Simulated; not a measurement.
# NaCl (001) on Al(100): work function and capacitance, part 2 of 5

How does NaCl (001) on Al(100) act as a gate dielectric or work-function layer?

Plane-wave DFT, PBE, built-in PAW (set soft_1); PAW set soft_1 (the session's first sound run).

So far, work function, upper face (eV): step 2 (the bare metal) 4.26.

**3. Film on the metal, relaxed, 10 atoms, units 1**

System of this step: 1 unit of NaCl (001) on Al(100). The cell holds 10 atoms: 8 Al, 1 Na and 1 Cl. Its edges and angles: a = 3.988 Å, b = 3.988 Å, c = 26.492 Å, α = 90.0°, β = 90.0°, γ = 90.0°. Regions: metal, 8 atoms (8 Al); film, 2 atoms (1 Na and 1 Cl). Vacuum lies along c.

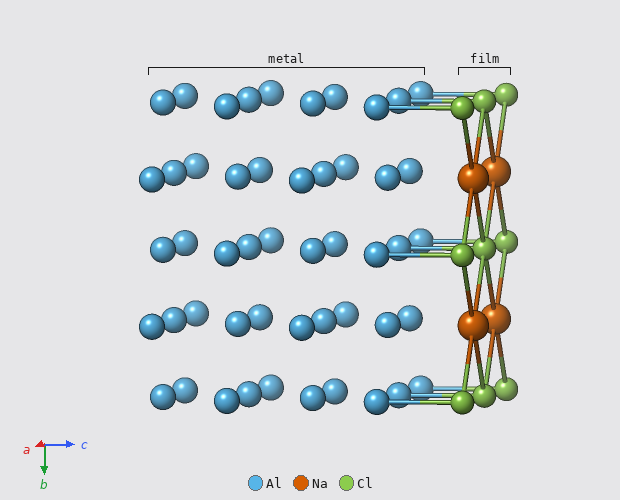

The cell of this step (aluminium blue, sodium orange, chlorine green). 2×2×1 cells are drawn. Some periodic images of atoms are drawn too.

The structure is relaxed first, because levels and dipoles at a surface follow the positions of the outer atoms.

input.yaml reads:

```yaml
crystal:
  lattice:
    - [3.98808225, 0.0, 0.0]
    - [0.0, 3.98808225, 0.0]
    - [0.0, 0.0, 26.4918384518]
  atoms:
    - { symbol: Al, position: [0.0, 0.5, 0.3397272717] }
    - { symbol: Al, position: [0.5, 0.0, 0.3397272717] }
    - { symbol: Al, position: [0.0, 0.0, 0.4171138533] }
    - { symbol: Al, position: [0.5, 0.5, 0.4171138533] }
    - { symbol: Al, position: [0.0, 0.5, 0.4945004349] }
    - { symbol: Al, position: [0.5, 0.0, 0.4945004349] }
    - { symbol: Al, position: [0.0, 0.0, 0.5718870164] }
    - { symbol: Al, position: [0.5, 0.5, 0.5718870164] }
    - { symbol: Na, position: [0.5, 0.5, 0.6602727283] }
    - { symbol: Cl, position: [0.0, 0.0, 0.6602727283] }
kpoints:
  mp_grid: { grid: [8, 8, 1] }
hamiltonian:
  xc: pbe
  pseudopotentials: { kind: paw, paw: { folder: soft_1 } }
scf:
  occupations: { method: fermi_dirac, width: 0.1 }
  convergence: { dr2_threshold: 1.0e-09 }
efield:
  axis: 3
  dipole_correction: true
  ramp_position: 0.97
  ramp_width: 0.06
relax:
  f_tol: 0.01
  max_steps: 90
  constraints: [{ sites: [0, 1, 2, 3] }]
output:
  write_potential: true
  write_density: true
  volumetric_format: npy
```

The run is started by

```sh
dft run input.yaml --threads 4 --pin off --max-ram 8192MiB --backend cpu --events-out ev --progress --plain --runs-dir out
```

Numbers of over 12 decimals in the logs are rounded to 6 here.

Output:

```text
[...]
Crystal: 10 atoms, lattice volume = 421.347 Å³
Basis set: ecut = 420 eV, 8265 PW (Γ), exchange–correlation on 54×54×360 points (8 copies of the dense FFT grid, shifted against one another)
Bands: 30, of which v1, the nominal top of the filled ones, is band 20 counted from 1 (19 counted from 0)
Symmetry: 8 space group operations
[...]
k-points: 15 of 64
[...]
SCF iter   1: F=—  HF=-6868.024223 eV  |F-HF|=—  |Δ(HF+E_count)|=         —  Δρ=1.67e-2  dr2=9.72e0  ethr=3.10e-3  p=-0.000 e·Å  D=-4.87e-8 V/Å  ΔV_dip=0.00 eV  dr2_dipole=2.83e-2  V_vac-E_F(+/−)=6.55/6.55 eV  ⟨swp⟩=10.0  Hψ=2833  notcnv=0  defer=2
[...]
SCF iter  14: F=-6866.318435 eV  HF=-6866.318435 eV  |F-HF|=1.77e-10  |Δ(HF+E_count)|=   3.76e-9  Δρ=4.26e-7  dr2=9.06e-10  ethr=2.50e-12  p=0.222 e·Å  D=9.51e-2 V/Å  ΔV_dip=-2.52 eV  dr2_dipole=8.18e-12  V_vac-E_F(+/−)=1.79/4.31 eV  ⟨swp⟩=8.5  Hψ=3172  notcnv=0
SCF 1 converged in 14 iterations: F = -6866.318435 eV  dr2 = 9.06e-10
[...]
relax step   1: F+E_penalty+E_count = -6866.31843466 eV  Δ(F+E_penalty+E_count) = +0.000e0 eV  max|allowed force component| = 3.288e0 eV/Å  Δτ_max = 0.0000 Å  (14 SCF iters, accepted)
[...]
SCF iter   8: F=-6866.972065 eV  HF=-6866.972065 eV  |F-HF|=1.80e-9  |Δ(HF+E_count)|=   1.38e-8  Δρ=3.56e-7  dr2=7.50e-10  ethr=2.50e-12  p=0.173 e·Å  D=7.42e-2 V/Å  ΔV_dip=-1.97 eV  dr2_dipole=2.16e-11  V_vac-E_F(+/−)=2.37/4.34 eV  ⟨swp⟩=9.7  Hψ=2975  notcnv=0
SCF 2 converged in 8 iterations: F = -6866.972065 eV  dr2 = 7.50e-10
relax step   2: F+E_penalty+E_count = -6866.97206469 eV  Δ(F+E_penalty+E_count) = -6.536e-1 eV  max|allowed force component| = 1.211e0 eV/Å  Δτ_max = 0.1943 Å  (8 SCF iters, accepted)
SCF iter   1: F=—  HF=-6867.311359 eV  |F-HF|=—  |Δ(HF+E_count)|=         —  Δρ=2.75e-3  dr2=1.55e-1  ethr=3.08e-3  p=0.173 e·Å  D=7.42e-2 V/Å  ΔV_dip=-1.97 eV  dr2_dipole=2.68e-3  V_vac-E_F(+/−)=2.37/4.33 eV  ⟨swp⟩=4.0  Hψ=1307  notcnv=0  defer=4
[...]
SCF iter   9: F=-6867.286289 eV  HF=-6867.286289 eV  |F-HF|=3.67e-10  |Δ(HF+E_count)|=   3.15e-9  Δρ=2.02e-7  dr2=9.65e-10  ethr=2.50e-12  p=0.151 e·Å  D=6.49e-2 V/Å  ΔV_dip=-1.72 eV  dr2_dipole=2.91e-10  V_vac-E_F(+/−)=2.62/4.34 eV  ⟨swp⟩=7.0  Hψ=2778  notcnv=0
SCF 3 converged in 9 iterations: F = -6867.286289 eV  dr2 = 9.65e-10
relax step   3: F+E_penalty+E_count = -6867.28628868 eV  Δ(F+E_penalty+E_count) = -3.142e-1 eV  max|allowed force component| = 5.932e-1 eV/Å  Δτ_max = 0.1946 Å  (9 SCF iters, accepted)
[...]
relax step   4: F+E_penalty+E_count = -6867.41659546 eV  Δ(F+E_penalty+E_count) = -1.303e-1 eV  max|allowed force component| = 2.571e-1 eV/Å  Δτ_max = 0.1949 Å  (9 SCF iters, accepted)
[...]
relax step   5: F+E_penalty+E_count = -6867.48664290 eV  Δ(F+E_penalty+E_count) = -7.005e-2 eV  max|allowed force component| = 1.500e-1 eV/Å  Δτ_max = 0.2000 Å  (9 SCF iters, accepted)
[...]
relax step   6: F+E_penalty+E_count = -6867.51837713 eV  Δ(F+E_penalty+E_count) = -3.173e-2 eV  max|allowed force component| = 7.683e-2 eV/Å  Δτ_max = 0.2000 Å  (9 SCF iters, accepted)
[...]
relax step   7: F+E_penalty+E_count = -6867.53161161 eV  Δ(F+E_penalty+E_count) = -1.323e-2 eV  max|allowed force component| = 5.652e-2 eV/Å  Δτ_max = 0.2000 Å  (9 SCF iters, accepted)
[...]
relax step   8: F+E_penalty+E_count = -6867.53358679 eV  Δ(F+E_penalty+E_count) = -1.975e-3 eV  max|allowed force component| = 2.262e-2 eV/Å  Δτ_max = 0.0639 Å  (8 SCF iters, accepted)
SCF iter   1: F=—  HF=-6867.534620 eV  |F-HF|=—  |Δ(HF+E_count)|=         —  Δρ=5.20e-4  dr2=3.67e-3  ethr=8.78e-5  p=0.031 e·Å  D=1.35e-2 V/Å  ΔV_dip=-0.36 eV  dr2_dipole=5.47e-5  V_vac-E_F(+/−)=3.93/4.29 eV  ⟨swp⟩=4.5  Hψ=1268  notcnv=0  defer=7
[...]
SCF iter   8: F=-6867.534136 eV  HF=-6867.534136 eV  |F-HF|=1.41e-10  |Δ(HF+E_count)|=   2.84e-9  Δρ=1.00e-7  dr2=1.54e-10  ethr=2.50e-12  p=0.033 e·Å  D=1.41e-2 V/Å  ΔV_dip=-0.37 eV  dr2_dipole=1.69e-11  V_vac-E_F(+/−)=3.91/4.29 eV  ⟨swp⟩=8.1  Hψ=2624  notcnv=0
SCF 9 converged in 8 iterations: F = -6867.534136 eV  dr2 = 1.54e-10
relax step   9: F+E_penalty+E_count = -6867.53413600 eV  Δ(F+E_penalty+E_count) = -5.492e-4 eV  max|allowed force component| = 3.972e-3 eV/Å  Δτ_max = 0.0654 Å  (8 SCF iters, accepted)
NSCF: frozen V_eff on 15 k-points
[...]
SCF converged after 8 iterations
Free energy (F): -6867.534136 eV
[...]
Internal energy: -6867.423090 eV  (E = F + TS)
E sigma→0 (E₀):  -6867.478613 eV
Entropy (-TS):   -0.111046 eV (-11.105 meV/atom)
Fermi energy:    0.525882 eV
Dipole field:    D = 0.014147 V/Å  (p = 0.032941 e·Å, saw-weighted, corrected)
Work function:   Φ+ = 3.9141 eV   Φ− = 4.2888 eV
[...]
--- Forces (eV/Å), atoms counted from 1 ---
  atom   1  Al     0.00000000     0.00000000    -0.04996233
  atom   2  Al     0.00000000     0.00000000    -0.04996233
  atom   3  Al    -0.00000000     0.00000000     0.08187600
  atom   4  Al    -0.00000000     0.00000000     0.02063629
  atom   5  Al    -0.00000000     0.00000000    -0.00397187
  atom   6  Al    -0.00000000     0.00000000    -0.00397187
  atom   7  Al     0.00000000     0.00000000     0.00233807
  atom   8  Al     0.00000000     0.00000000     0.00056451
  atom   9  Na    -0.00000000     0.00000000    -0.00028125
  atom  10  Cl    -0.00000000     0.00000000     0.00273271
  max |Σ_I F_I| component: 2.07e-6 eV/Å
--- Band table (eV; the first three rows and the last of 15) ---
  k-point 0: bands = [... 16 lower, -0.5166, -0.3605, -0.3335, 1.0340, 1.0638, 1.3998, 1.3998, 1.7559, ... 6 higher]
  k-point 1: bands = [... 16 lower, -0.3843, -0.1809, 0.0221, 1.0876, 1.4960, 1.5317, 1.9093, 2.5319, ... 6 higher]
  k-point 2: bands = [... 16 lower, -0.9451, 0.0125, 0.2079, 1.0451, 1.5673, 1.9275, 2.3235, 3.0184, ... 6 higher]
  k-point 14: bands = [... 16 lower, -2.2435, -2.2188, -2.2188, -2.0187, 0.3687, 0.4852, 0.4852, 0.6362, ... 6 higher]
--- Relaxed structure (9 steps of the walk, 9 accepted, 0 SCFs on fresh bases) ---
  F+E_penalty+E_count = -6867.53413600 eV   max|allowed force component| = 3.972e-3 eV/Å
  atoms:
    - { symbol: Al, position: [0.0, 0.5, 0.3397272717] }
    - { symbol: Al, position: [0.5, 0.0, 0.3397272717] }
    - { symbol: Al, position: [0.0, 0.0, 0.4171138533] }
    - { symbol: Al, position: [0.5, 0.5, 0.4171138533] }
    - { symbol: Al, position: [0, 0.5, 0.494316] }
    - { symbol: Al, position: [0.5, 0.0, 0.494316] }
    - { symbol: Al, position: [0, 0.0, 0.575742] }
    - { symbol: Al, position: [0.5, 0.5, 0.570007] }
    - { symbol: Na, position: [0.5, 0.5, 0.700865] }
    - { symbol: Cl, position: [0, 0.0, 0.703946] }
```

The job ended after 26 s (4 threads of Intel Xeon Platinum 8559C (Emerald Rapids), shared host; peak memory 0.77 GiB; 97 s of CPU time).

The steps of the relaxation:

| step | energy less that of the first step (eV) | largest force component (eV/Å) |
| --- | --- | --- |
| 1 | 0.0000 | 3.2880 |
| 2 | -0.6536 | 1.2110 |
| 3 | -0.9679 | 0.5932 |
| 4 | -1.0982 | 0.2571 |
| 5 | -1.1682 | 0.1500 |
| 6 | -1.1999 | 0.0768 |
| 7 | -1.2132 | 0.0565 |
| 8 | -1.2152 | 0.0226 |
| 9 | -1.2157 | 0.0040 |

The run keeps the 8 symmetry operations that it works with, so distortions that break them were not tested.

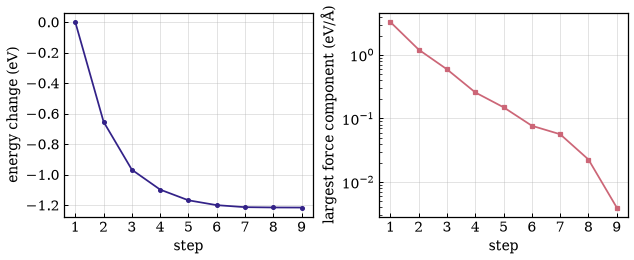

Energy and largest force along the relaxation.

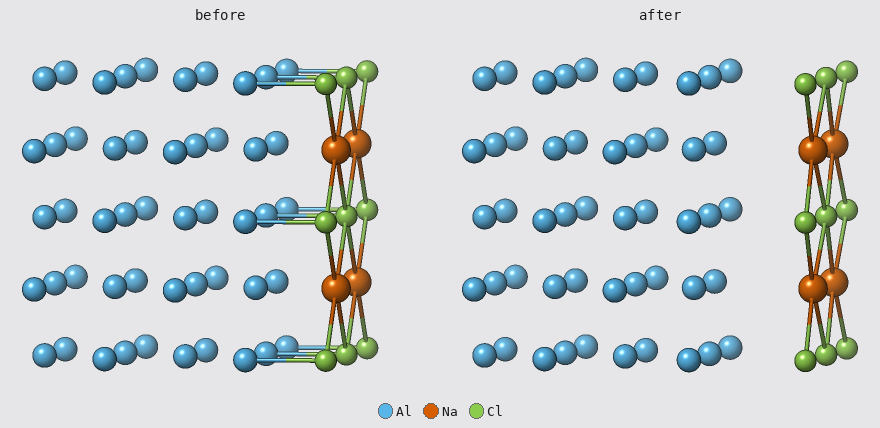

The structure before and after the relaxation, drawn at the same scale.

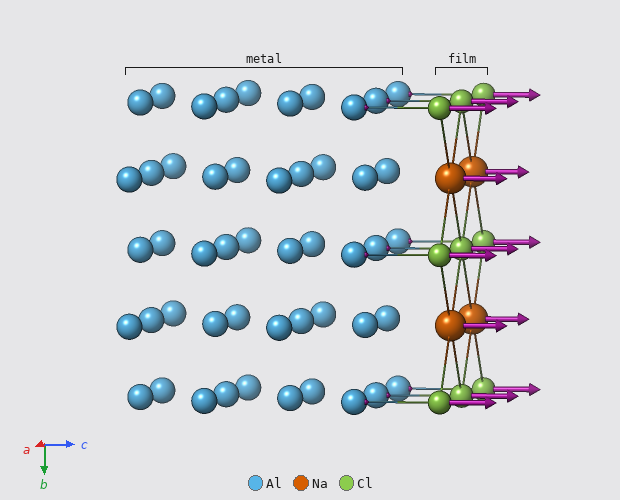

Displacements in the relaxation, exaggerated; the longest in the cell stands for 1.16 Å. 2×2×1 cells are drawn. Some periodic images of atoms are drawn too.

The atoms that moved most (Å):

| atom | dx | dy | dz | length |
| --- | --- | --- | --- | --- |
| Cl10 | 0.000 | 0.000 | 1.157 | 1.157 |
| Na9 | 0.000 | 0.000 | 1.075 | 1.075 |
| Al7 | 0.000 | 0.000 | 0.102 | 0.102 |
| Al8 | 0.000 | 0.000 | -0.050 | 0.050 |

Final coordinates:

```cif
data_structure
_symmetry_space_group_name_H-M 'P 1'
_symmetry_Int_Tables_number 1
_cell_length_a 3.9881
_cell_length_b 3.9881
_cell_length_c 26.4918
_cell_angle_alpha 90.000
_cell_angle_beta 90.000
_cell_angle_gamma 90.000
_cell_volume 421.35
loop_
_atom_site_label
_atom_site_type_symbol
_atom_site_fract_x
_atom_site_fract_y
_atom_site_fract_z
_atom_site_occupancy
Al1 Al 0.00000 0.50000 0.33973 1
Al2 Al 0.50000 0.00000 0.33973 1
Al3 Al 0.00000 0.00000 0.41711 1
Al4 Al 0.50000 0.50000 0.41711 1
Al5 Al 0.00000 0.50000 0.49432 1
Al6 Al 0.50000 0.00000 0.49432 1
Al7 Al 0.00000 0.00000 0.57574 1
Al8 Al 0.50000 0.50000 0.57001 1
Na9 Na 0.50000 0.50000 0.70087 1
Cl10 Cl 0.00000 0.00000 0.70395 1
```

This step gave:

```
energy at zero smearing        : -6867.4786 eV
work function, upper face      : 3.914 eV
work function, lower face      : 4.289 eV
dipole along the normal        : 0.03294 e·Å
step between the vacuum levels : -0.3748 eV
```

Running mean over 2.05 and then 2.82 Å of the planar mean; the ramp of the sawtooth is left out. Table of electron's electrostatic potential energy less the Fermi level by z:

| z (Å) | electron's electrostatic potential energy less the Fermi level (eV) |
| --- | --- |
| 4 | 4.29 |
| 5 | 4.26 |
| 6 | 3.97 |
| 7 | 2.47 |
| 8 | -0.211 |
| 9 | -2.75 |
| 10 | -3.98 |
| 11 | -4.14 |
| 12 | -4.14 |
| 13 | -4.09 |
| 14 | -3.97 |
| 15 | -3.05 |
| 16 | -1.14 |
| 17 | -0.559 |
| 18 | -1.41 |
| 19 | -1.40 |
| 20 | 0.875 |
| 21 | 3.24 |
| 22 | 3.87 |
| 23 | 3.91 |

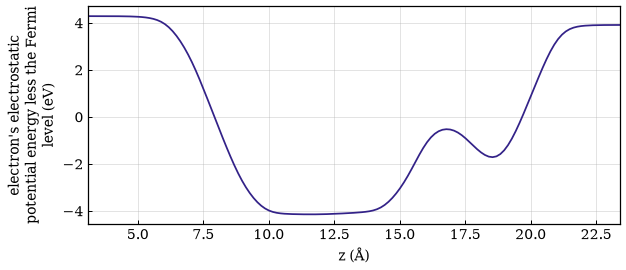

Electron's electrostatic potential energy less the Fermi level against z.

The relaxation took 9 steps and lowered the energy by 1.2 eV; the largest force on the free atoms ends at 0.0040 eV/Å.

The work function is now 3.91 eV, -0.35 eV from the bare metal.

**4. Atoms held, 10 atoms, units 1, field 0.1 V/Å**

A sawtooth potential applies the field, turning back in the middle of the vacuum. With the dipole correction the typed value is the field outside the slab. The induced dipole is small, so the SCF threshold is tight.

input.yaml reads:

```yaml
crystal:
  lattice:
    - [3.98808225, 0.0, 0.0]
    - [0.0, 3.98808225, 0.0]
    - [0.0, 0.0, 26.4918384518]
  atoms:
    - { symbol: Al, position: [0.0, 0.5, 0.3397272717] }
    - { symbol: Al, position: [0.5, 0.0, 0.3397272717] }
    - { symbol: Al, position: [0.0, 0.0, 0.4171138533] }
    - { symbol: Al, position: [0.5, 0.5, 0.4171138533] }
    - { symbol: Al, position: [0.0, 0.5, 0.4943164923] }
    - { symbol: Al, position: [0.5, 0.0, 0.4943164923] }
    - { symbol: Al, position: [0.0, 0.0, 0.575742269] }
    - { symbol: Al, position: [0.5, 0.5, 0.5700067253] }
    - { symbol: Na, position: [0.5, 0.5, 0.700865439] }
    - { symbol: Cl, position: [0.0, 0.0, 0.7039456812] }
kpoints:
  mp_grid: { grid: [8, 8, 1] }
hamiltonian:
  xc: pbe
  pseudopotentials: { kind: paw, paw: { folder: soft_1 } }
scf:
  occupations: { method: fermi_dirac, width: 0.1 }
  convergence: { dr2_threshold: 1.0e-10 }
efield:
  axis: 3
  dipole_correction: true
  ramp_position: 0.97
  ramp_width: 0.06
  amplitude: 0.1
output:
  write_potential: true
  write_density: true
  volumetric_format: npy
```

Output:

```text
[...]
Crystal: 10 atoms, lattice volume = 421.347 Å³
Basis set: ecut = 420 eV, 8265 PW (Γ)
Bands: 30, of which v1, the nominal top of the filled ones, is band 20 counted from 1 (19 counted from 0)
Symmetry: 8 space group operations
[...]
k-points: 15 of 64
[...]
SCF iter   1: F=—  HF=-6869.009463 eV  |F-HF|=—  |Δ(HF+E_count)|=         —  Δρ=1.83e-2  dr2=8.24e0  ethr=3.10e-3  p=0.111 e·Å  D=4.76e-2 V/Å  ΔV_dip=-1.26 eV  dr2_dipole=4.23e-2  V_vac-E_F(+/−)=7.08/5.92 eV  ⟨swp⟩=9.8  Hψ=2795  notcnv=0  defer=1
[...]
SCF iter  12: F=-6867.542718 eV  HF=-6867.542718 eV  |F-HF|=0.00e0  |Δ(HF+E_count)|=  3.55e-11  Δρ=3.09e-8  dr2=4.16e-12  ethr=1.00e-12  p=0.134 e·Å  D=5.77e-2 V/Å  ΔV_dip=-1.53 eV  dr2_dipole=1.73e-13  V_vac-E_F(+/−)=4.53/3.64 eV  ⟨swp⟩=2.0  Hψ=804  notcnv=0
SCF 1 converged in 12 iterations: F = -6867.542718 eV  dr2 = 4.16e-12
[...]
WARN: The output density's exchange-correlation potential varies sharply where the density is thin. Do not read a vacuum level from v_tot or v_xc, or from such a field of the output density. On a cell that repeats whose density bears no net charge and no dipole along the vacuum's axis use v_es (v_loc + v_h of the components); under efield.dipole_correction with no amplitude use v_es + v_field, which holds any externa [...]
SCF converged after 12 iterations
Free energy (F): -6867.542718 eV
[...]
Internal energy: -6867.431635 eV  (E = F + TS)
E sigma→0 (E₀):  -6867.487177 eV
Entropy (-TS):   -0.111083 eV (-11.108 meV/atom)
Fermi energy:    0.510991 eV
Dipole field:    D = 0.057691 V/Å  (p = 0.134335 e·Å, saw-weighted, corrected)
Work function:   not extracted (applied field tilts the vacuum); planar V_es + V_field profile in the machine report
[...]
--- Band table (eV; the first three rows and the last of 15) ---
  k-point 0: bands = [... 16 lower, -0.5314, -0.3754, -0.3482, 1.0191, 1.0491, 1.3849, 1.3849, 1.7449, ... 6 higher]
  k-point 1: bands = [... 16 lower, -0.3992, -0.1957, 0.0074, 1.0729, 1.4811, 1.5168, 1.8954, 2.5175, ... 6 higher]
  k-point 2: bands = [... 16 lower, -0.9546, -0.0024, 0.1931, 1.0306, 1.5524, 1.9126, 2.3053, 3.0035, ... 6 higher]
  k-point 14: bands = [... 16 lower, -2.2579, -2.2335, -2.2335, -2.0040, 0.3561, 0.4680, 0.4680, 0.6249, ... 6 higher]
```

Elapsed: 4.6 s, on 4 threads; peak memory 0.77 GiB.

Reading the cycles: dr2 is the Hartree energy of the density residual (eV), the measure of convergence; HF is the Harris–Foulkes estimate of the energy, which meets the free energy F at convergence.

This step gave:

```
energy at zero smearing : -6867.4872 eV
dipole along the normal : 0.1343 e·Å
```

The dipole is 0.134 e·Å.

**5. Single point, 10 atoms, units 1, field -0.1 V/Å**

input.yaml: that of step 4 with these lines changed.

```diff
@@ -29,3 +29,3 @@
   ramp_width: 0.06
-  amplitude: 0.1
+  amplitude: -0.1
 output:
```

Output:

```text
[...]
Crystal: 10 atoms, lattice volume = 421.347 Å³
Basis set: ecut = 420 eV, 8265 PW (Γ)
Bands: 30, of which v1, the nominal top of the filled ones, is band 20 counted from 1 (19 counted from 0)
Symmetry: 8 space group operations
[...]
k-points: 15 of 64
[...]
SCF iter   1: F=—  HF=-6869.023627 eV  |F-HF|=—  |Δ(HF+E_count)|=         —  Δρ=1.83e-2  dr2=8.42e0  ethr=3.10e-3  p=-0.111 e·Å  D=-4.76e-2 V/Å  ΔV_dip=1.26 eV  dr2_dipole=2.62e-2  V_vac-E_F(+/−)=6.00/7.18 eV  ⟨swp⟩=10.1  Hψ=2843  notcnv=0  defer=1
[...]
SCF iter  12: F=-6867.536128 eV  HF=-6867.536128 eV  |F-HF|=3.64e-12  |Δ(HF+E_count)|=  3.00e-11  Δρ=2.75e-8  dr2=4.71e-12  ethr=1.00e-12  p=-0.068 e·Å  D=-2.94e-2 V/Å  ΔV_dip=0.78 eV  dr2_dipole=3.57e-13  V_vac-E_F(+/−)=3.23/4.89 eV  ⟨swp⟩=2.0  Hψ=805  notcnv=0
SCF 1 converged in 12 iterations: F = -6867.536128 eV  dr2 = 4.71e-12
[...]
SCF converged after 12 iterations
Free energy (F): -6867.536128 eV
[...]
Internal energy: -6867.425117 eV  (E = F + TS)
E sigma→0 (E₀):  -6867.480622 eV
Entropy (-TS):   -0.111011 eV (-11.101 meV/atom)
Fermi energy:    0.540121 eV
Dipole field:    D = -0.029359 V/Å  (p = -0.068362 e·Å, saw-weighted, corrected)
Work function:   not extracted (applied field tilts the vacuum); planar V_es + V_field profile in the machine report
[...]
--- Band table (eV; the first three rows and the last of 15) ---
  k-point 0: bands = [... 16 lower, -0.5024, -0.3462, -0.3194, 1.0482, 1.0779, 1.4140, 1.4140, 1.7622, ... 6 higher]
  k-point 1: bands = [... 16 lower, -0.3702, -0.1666, 0.0361, 1.1017, 1.5102, 1.5459, 1.9191, 2.5453, ... 6 higher]
  k-point 2: bands = [... 16 lower, -0.9358, 0.0266, 0.2221, 1.0590, 1.5816, 1.9417, 2.3387, 3.0326, ... 6 higher]
  k-point 14: bands = [... 16 lower, -2.2298, -2.2046, -2.2046, -2.0304, 0.3807, 0.5018, 0.5018, 0.6468, ... 6 higher]
```

It took 5.3 s on 4 threads; peak memory 0.78 GiB.

This step gave:

```
energy at zero smearing : -6867.4806 eV
dipole along the normal : -0.06836 e·Å
```

The dipole is -0.0684 e·Å.

(Part 2 of 5 ends here.)

[Logs are printed without paths, hosts, clocks, repeated set-up lines and the standing remarks that a program may print on its own settings, such as how far it seeks lower states.]

[Hosts, paths, dates, database ids (printed as entryN), source tags and the programs' standing remarks are cut or masked in the printed files.]

[Maps of the electrostatic potential energy from the program leave out the sawtooth potential of an applied field or a dipole correction, so their vacuum need not be flat; planar profiles and work functions include it.]
